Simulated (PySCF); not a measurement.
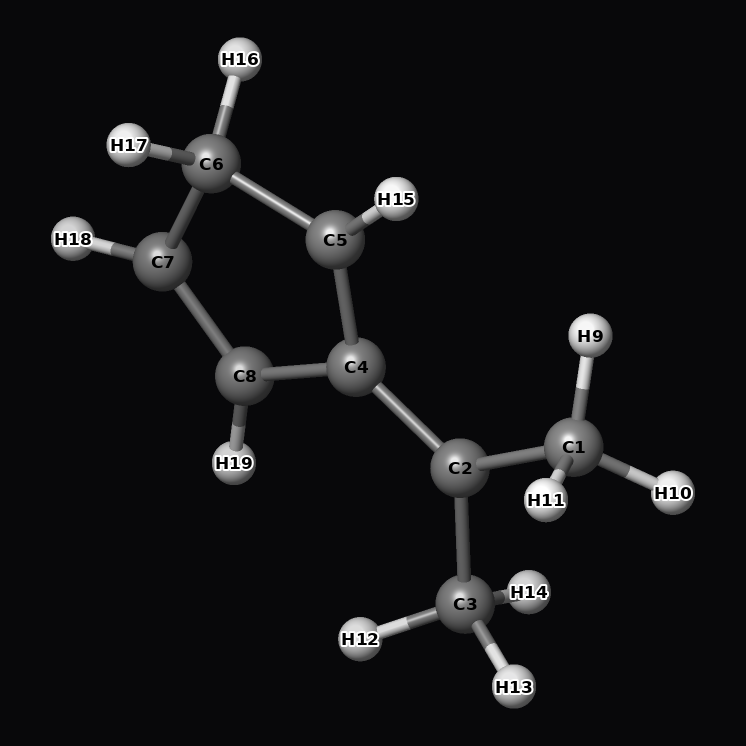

The species is neutral and a spin doublet. The geometry was computed by an optimisation with GFN2-xTB. No frequency run is at hand to confirm it as a minimum. Method: UKS B3LYP, pcH-1 on C H, non-relativistic (PySCF 2.14.0). Fermi-contact and spin-dipolar terms alone, no spin-orbit part.

Question: Which nucleus has the largest dipolar (anisotropic) hyperfine coupling?

Answer: 13C at C2: principal values −53.6, −52.3, 105.9 MHz.

List the isotropic and dipolar parts for the nuclei with the largest dipolar parts, one of each equivalent set.

```json
{"atom": "C2", "isotope": "13C", "a_iso (MHz)": "59.4", "dipolar part (MHz)": "−53.6, −52.3, 105.9"}
{"atom": "C5", "isotope": "13C", "a_iso (MHz)": "54.1", "dipolar part (MHz)": "−50.3, −48.9, 99.2"}
{"atom": "C4", "isotope": "13C", "a_iso (MHz)": "−48.1", "dipolar part (MHz)": "−25.6, 9.8, 15.8"}
{"atom": "H15", "isotope": "1H", "a_iso (MHz)": "−39.1", "dipolar part (MHz)": "−21.8, −0.9, 22.7"}
{"atom": "C7", "isotope": "13C", "a_iso (MHz)": "−7.1", "dipolar part (MHz)": "−13.1, 5.8, 7.3"}
{"atom": "H14", "isotope": "1H", "a_iso (MHz)": "89.5", "dipolar part (MHz)": "−3.6, −2.5, 6.1"}
{"atom": "H17", "isotope": "1H", "a_iso (MHz)": "58.7", "dipolar part (MHz)": "−3.4, −2.6, 6.0"}
{"atom": "H16", "isotope": "1H", "a_iso (MHz)": "61.6", "dipolar part (MHz)": "−3.4, −2.5, 5.9"}
```

Run time: the PySCF run behind this (19 atoms in its input) took 61 s of wall time on one thread of Intel Xeon 6975P-C, with a peak memory of 0.97 GiB. The host was shared with other jobs, which can slow a run.
